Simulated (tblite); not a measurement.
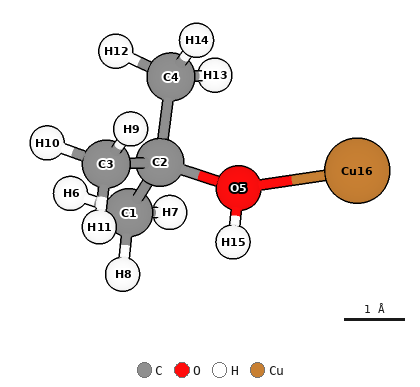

Figure 1. The starting structure (ball-and-stick view, seen at a tilt; atoms are numbered from 1 in the order of the input). Sticks mark near contacts. Bond lengths as drawn: Cu–O 2.09 Å, C–C 1.49 to 1.53 Å, C–H 1.08 to 1.13 Å, C–O 1.44 Å and H–O 0.97 Å.

**Run report: C₄H₁₀CuO (charge +1), geometry relaxation (part 1 of 2)**

The run: geometry relaxation of C₄H₁₀CuO, charge +1. Method and program: GFN2-xTB geometry optimisation, gas phase (tblite 0.8.0).

What the program printed:
```
step      E/eV     max force
  0    -576.68429    2.029
  1    -576.83462    0.843
  2    -576.86833    0.745
  3    -576.89625    0.594
  4    -576.92300    0.684
  5    -576.95257    0.853
  6    -576.98285    0.661
  7    -577.00353    0.401
  8    -577.01719    0.456
  9    -577.03774    0.482
 10    -577.05144    0.414
 11    -577.06434    0.292
 12    -577.08012    0.432
 13    -577.09766    0.368
 14    -577.11442    0.436
 15    -577.13124    0.352
 16    -577.15156    0.580
 17    -577.17837    0.701
 18    -577.20624    0.443
 19    -577.22798    0.371
 20    -577.24239    0.338
 21    -577.25450    0.334
 22    -577.26284    0.221
 23    -577.26799    0.182
 24    -577.27055    0.115
 25    -577.27207    0.086
 26    -577.27309    0.086
 27    -577.27415    0.094
 28    -577.27548    0.140
 29    -577.27749    0.187
 30    -577.27976    0.158
 31    -577.28177    0.112
 32    -577.28341    0.093
 33    -577.28496    0.143
 34    -577.28665    0.164
 35    -577.28801    0.105
 36    -577.28875    0.053
 37    -577.28922    0.052
 38    -577.28978    0.073
 39    -577.29048    0.085
 40    -577.29136    0.078
 41    -577.29242    0.086
 42    -577.29371    0.109
 43    -577.29518    0.102
 44    -577.29658    0.093
 45    -577.29773    0.072
 46    -577.29871    0.088
 47    -577.29962    0.081
 48    -577.30029    0.066
 49    -577.30070    0.076
 50    -577.30104    0.049
 51    -577.30146    0.049
 52    -577.30193    0.060
 53    -577.30247    0.070
 54    -577.30298    0.073
 55    -577.30365    0.072
 56    -577.30480    0.092
 57    -577.30667    0.119
 58    -577.30866    0.112
 59    -577.31017    0.090
 60    -577.31096    0.061
 61    -577.31146    0.057
 62    -577.31250    0.079
 63    -577.31384    0.088
 64    -577.31516    0.112
 65    -577.31615    0.058
 66    -577.31703    0.062
 67    -577.31814    0.067
 68    -577.31938    0.123
 69    -577.32089    0.104
 70    -577.32227    0.135
 71    -577.32370    0.172
 72    -577.32498    0.088
 73    -577.32630    0.073
 74    -577.32719    0.058
 75    -577.32736    0.141
 76    -577.32783    0.046
 77    -577.32830    0.044
 78    -577.32882    0.064
 79    -577.32947    0.066
 80    -577.33032    0.078
 81    -577.33166    0.083
 82    -577.33338    0.075
 83    -577.33513    0.091
 84    -577.33660    0.100
 85    -577.33755    0.104
 86    -577.33834    0.094
 87    -577.33907    0.058
 88    -577.33956    0.047
 89    -577.33988    0.074
 90    -577.34031    0.055
 91    -577.34086    0.043
 92    -577.34127    0.029
 93    -577.34167    0.029
 94    -577.34183    0.028
 95    -577.34195    0.024
 96    -577.34208    0.019
 97    -577.34221    0.018
 98    -577.34229    0.016
 99    -577.34234    0.018
100    -577.34240    0.019
101    -577.34248    0.017
102    -577.34258    0.020
103    -577.34267    0.017
104    -577.34271    0.012
105    -577.34273    0.013
106    -577.34275    0.011
107    -577.34278    0.012
108    -577.34281    0.011
109    -577.34283    0.010
110    -577.34284    0.010
111    -577.34287    0.014
112    -577.34291    0.020
113    -577.34297    0.022
114    -577.34303    0.020
115    -577.34310    0.019
116    -577.34316    0.018
117    -577.34324    0.020
118    -577.34330    0.021
119    -577.34333    0.015
120    -577.34334    0.008
```

Trajectory as extended XYZ (Å, eV, eV/Å), 14 of the 121 frames kept, from step=0 to step=120:
```
16
Properties=species:S:1:pos:R:3:forces:R:3 step=0 energy=-576.68429
C    -0.2676   -1.2707   -0.6423   -0.9650   0.1090  -0.1220
C    -0.1161   -0.0037    0.1964    1.9850  -0.3970  -0.1360
C    -0.4622    1.2318   -0.5692   -1.6820   0.7870  -0.4560
C     1.3202    0.0997    0.7148    0.1370  -0.8090   1.1920
O    -0.9210   -0.1105    1.3904   -1.3430  -0.1220   1.0480
H     0.3581   -1.2496   -1.5319    0.0320   0.0650   0.2430
H    -0.0499   -2.1568   -0.0570    0.1240  -0.0120   0.0030
H    -1.3134   -1.3400   -0.9865    0.3510  -0.0760   0.0550
H    -0.3723    2.1258    0.0611    0.0220  -0.2490  -0.2020
H     0.1515    1.3638   -1.4534    0.0960  -0.0930   0.1120
H    -1.5310    1.1769   -0.9289    0.9580   0.1050   0.3100
H     2.0317    0.1510   -0.0951    0.0390   0.0040  -0.0530
H     1.5560   -0.8002    1.3540   -0.1960   0.8030  -0.7510
H     1.4404    0.9703    1.3676   -0.0640  -0.0710  -0.2650
H    -1.8413   -0.1531    1.0885   -0.0290  -0.0540  -0.2260
Cu   -1.2835    0.0725    3.4401    0.5350   0.0090  -0.7510
16
Properties=species:S:1:pos:R:3:forces:R:3 step=9 energy=-577.03774
C    -0.2972   -1.2645   -0.6097    0.1080   0.0150  -0.0920
C    -0.1046   -0.0098    0.2264    0.2000   0.0540  -0.2000
C    -0.4904    1.2457   -0.5440    0.1030  -0.0690  -0.0450
C     1.3128    0.0840    0.7772    0.0040   0.0520  -0.0140
O    -1.0553   -0.1363    1.3401   -0.1750  -0.0430   0.4470
H     0.3575   -1.2158   -1.4685    0.0580  -0.0970  -0.1720
H    -0.0520   -2.1591   -0.0417   -0.0360   0.0650   0.0040
H    -1.3219   -1.3332   -0.9641   -0.0130  -0.0550  -0.0360
H    -0.3875    2.1422    0.0638   -0.0060  -0.0860   0.0220
H     0.1551    1.3431   -1.4085    0.0210   0.0830  -0.0740
H    -1.5139    1.1664   -0.8958   -0.0790   0.0710  -0.0550
H     2.0245    0.1469   -0.0473   -0.1890   0.0070   0.0270
H     1.5854   -0.7993    1.3490   -0.1550   0.0240   0.1220
H     1.4502    0.9836    1.3761   -0.1270  -0.0940   0.1020
H    -1.9443   -0.1841    0.9649    0.0100  -0.0050  -0.1350
Cu   -1.0191    0.0971    3.2304    0.2760   0.0760   0.1000
16
Properties=species:S:1:pos:R:3:forces:R:3 step=18 energy=-577.20624
C    -0.2874   -1.2737   -0.6448    0.1040  -0.1680  -0.1140
C    -0.1656   -0.0262    0.2148    0.2490   0.0820  -0.3570
C    -0.4969    1.2464   -0.5506    0.0700   0.0860  -0.0660
C     1.2006    0.0774    0.8807    0.0660   0.0240  -0.1740
O    -1.1237   -0.1749    1.2871   -0.1850  -0.0040   0.3850
H     0.3731   -1.2818   -1.4975    0.2490   0.2660  -0.1450
H    -0.0301   -2.1430   -0.0525   -0.1640  -0.1810   0.0960
H    -1.2923   -1.3716   -1.0397   -0.1410  -0.0660   0.0790
H    -0.3877    2.1063    0.0988   -0.0790   0.1490   0.0870
H     0.1528    1.3941   -1.4022    0.2200  -0.1090  -0.0570
H    -1.5041    1.2195   -0.9423   -0.2590  -0.0310   0.0150
H     1.9327    0.1609    0.0759    0.1200   0.0450   0.2990
H     1.4274   -0.8238    1.4542   -0.0230   0.0180  -0.0200
H     1.2827    0.9784    1.5151   -0.1010  -0.1690  -0.1080
H    -1.9980   -0.2071    0.8785   -0.1500   0.0300   0.2450
Cu   -0.3842    0.2261    3.0730    0.0240   0.0270  -0.1660
16
Properties=species:S:1:pos:R:3:forces:R:3 step=28 energy=-577.27548
C    -0.2823   -1.2852   -0.6746   -0.0060  -0.0140  -0.0170
C    -0.1704   -0.0337    0.1840   -0.1020  -0.0280   0.0920
C    -0.5039    1.2461   -0.5691   -0.0170   0.0120   0.0010
C     1.1857    0.0663    0.8749   -0.0170  -0.0170   0.0060
O    -1.1087   -0.1849    1.3049   -0.0030  -0.0130   0.0790
H     0.4094   -1.2406   -1.5076    0.0290   0.0170  -0.0300
H    -0.0543   -2.1651   -0.0801    0.0210  -0.0260  -0.0050
H    -1.2870   -1.3977   -1.0726   -0.0090   0.0600  -0.0320
H    -0.4120    2.1062    0.0893   -0.0130   0.0300   0.0150
H     0.1773    1.3816   -1.4018    0.0190  -0.0200  -0.0270
H    -1.5161    1.2245   -0.9643   -0.0040  -0.0680  -0.0220
H     1.9905    0.1784    0.1560    0.0130   0.0080  -0.0340
H     1.3766   -0.8415    1.4499    0.0340  -0.0320   0.0010
H     1.2073    0.9576    1.5242    0.0190   0.0100   0.0440
H    -2.0241   -0.1790    0.9949    0.0460   0.0470  -0.0290
Cu   -0.2884    0.2737    3.0405   -0.0090   0.0340  -0.0420
16
Properties=species:S:1:pos:R:3:forces:R:3 step=37 energy=-577.28922
C    -0.2788   -1.2734   -0.6873   -0.0170  -0.0190  -0.0030
C    -0.1752   -0.0479    0.2103   -0.0290  -0.0130   0.0110
C    -0.5178    1.2191   -0.5606    0.0000   0.0160  -0.0070
C     1.1882    0.0496    0.8862    0.0110  -0.0020  -0.0010
O    -1.1073   -0.2129    1.3320   -0.0090  -0.0180  -0.0210
H     0.4298   -1.1910   -1.5048    0.0080  -0.0440   0.0100
H    -0.0702   -2.1801   -0.1280    0.0200  -0.0140   0.0040
H    -1.2754   -1.3525   -1.1126   -0.0090  -0.0030  -0.0070
H    -0.4590    2.1024    0.0706   -0.0100  -0.0140   0.0440
H     0.1815    1.3381   -1.3815    0.0070   0.0480  -0.0190
H    -1.5165    1.1569   -0.9870    0.0030  -0.0040   0.0230
H     1.9752    0.1943    0.1538    0.0430   0.0110  -0.0210
H     1.4045   -0.8683    1.4341    0.0060  -0.0270  -0.0270
H     1.2156    0.9241    1.5631    0.0020   0.0190   0.0240
H    -2.0166   -0.1022    1.0257   -0.0120   0.0210  -0.0110
Cu   -0.2785    0.3510    3.0346   -0.0130   0.0420   0.0030
16
Properties=species:S:1:pos:R:3:forces:R:3 step=46 energy=-577.29871
C    -0.2716   -1.2910   -0.6939   -0.0270   0.0040  -0.0030
C    -0.1664   -0.0650    0.2051   -0.0200   0.0000   0.0170
C    -0.5250    1.2118   -0.5409   -0.0240   0.0210  -0.0130
C     1.1986    0.0330    0.8745    0.0440  -0.0250   0.0160
O    -1.1089   -0.2310    1.3248    0.0420  -0.0030  -0.0150
H     0.4491   -1.2289   -1.5028   -0.0040   0.0280   0.0120
H    -0.0819   -2.2030   -0.1354   -0.0050   0.0310   0.0390
H    -1.2654   -1.3524   -1.1280   -0.0080  -0.0300  -0.0260
H    -0.4970    2.0725    0.1246   -0.0070   0.0010   0.0210
H     0.1700    1.3895   -1.3550    0.0310  -0.0270   0.0060
H    -1.5197    1.1304   -0.9722   -0.0200   0.0290  -0.0130
H     1.9817    0.2250    0.1497    0.0260   0.0120  -0.0830
H     1.4353   -0.8994    1.3810    0.0160  -0.0670   0.0260
H     1.2222    0.8779    1.5912   -0.0370   0.0320   0.0470
H    -2.0041   -0.0279    1.0211    0.0050  -0.0330  -0.0170
Cu   -0.3175    0.4655    3.0047   -0.0100   0.0250  -0.0140
16
Properties=species:S:1:pos:R:3:forces:R:3 step=55 energy=-577.30365
C    -0.2773   -1.2958   -0.6944    0.0140  -0.0020   0.0000
C    -0.1659   -0.0706    0.2033   -0.0300  -0.0080   0.0130
C    -0.5262    1.2148   -0.5274   -0.0290   0.0080   0.0000
C     1.2067    0.0186    0.8601    0.0100  -0.0200   0.0170
O    -1.1007   -0.2399    1.3258   -0.0170   0.0250  -0.0040
H     0.4568   -1.2358   -1.4909   -0.0040  -0.0180  -0.0160
H    -0.0918   -2.1960   -0.1158   -0.0130  -0.0210  -0.0280
H    -1.2642   -1.3683   -1.1450    0.0280   0.0280   0.0320
H    -0.5186    2.0608    0.1587    0.0590   0.0120  -0.0100
H     0.1813    1.4042   -1.3287   -0.0150   0.0240   0.0230
H    -1.5178    1.1415   -0.9683    0.0080  -0.0180  -0.0390
H     1.9776    0.2433    0.1304    0.0080   0.0370  -0.0220
H     1.4614   -0.9225    1.3406   -0.0040  -0.0600  -0.0030
H     1.2164    0.8361    1.6115    0.0250   0.0460   0.0110
H    -1.9921   -0.0385    1.0104   -0.0350  -0.0590   0.0210
Cu   -0.3463    0.5552    2.9781   -0.0050   0.0270   0.0060
16
Properties=species:S:1:pos:R:3:forces:R:3 step=65 energy=-577.31615
C    -0.2917   -1.2992   -0.6878   -0.0130   0.0060  -0.0240
C    -0.1703   -0.0793    0.2135    0.0060  -0.0030   0.0150
C    -0.5140    1.2207   -0.5049   -0.0210  -0.0010   0.0310
C     1.2175   -0.0093    0.8441    0.0320   0.0040  -0.0140
O    -1.0858   -0.2414    1.3501    0.0010  -0.0120  -0.0070
H     0.4588   -1.2448   -1.4692    0.0020  -0.0470  -0.0210
H    -0.1374   -2.2088   -0.1133    0.0120   0.0140  -0.0240
H    -1.2681   -1.3505   -1.1603   -0.0340   0.0320   0.0060
H    -0.5252    2.0404    0.2149    0.0160   0.0450  -0.0210
H     0.2185    1.4433   -1.2756   -0.0130  -0.0270   0.0500
H    -1.4878    1.1655   -0.9862   -0.0050  -0.0400   0.0330
H     1.9456    0.3124    0.1069    0.0560   0.0040   0.0070
H     1.5162   -0.9815    1.2267   -0.0160   0.0150   0.0250
H     1.2437    0.7350    1.6741   -0.0510  -0.0140  -0.0230
H    -2.0010   -0.2216    1.0364    0.0310  -0.0110  -0.0370
Cu   -0.4195    0.8262    2.8792   -0.0040   0.0350   0.0070
```

The GFN2-xTB geometry optimisation behind this (16 atoms in its input) took 0.56 s (wall time) on one thread of Arm Neoverse V2. The host was shared with other jobs.
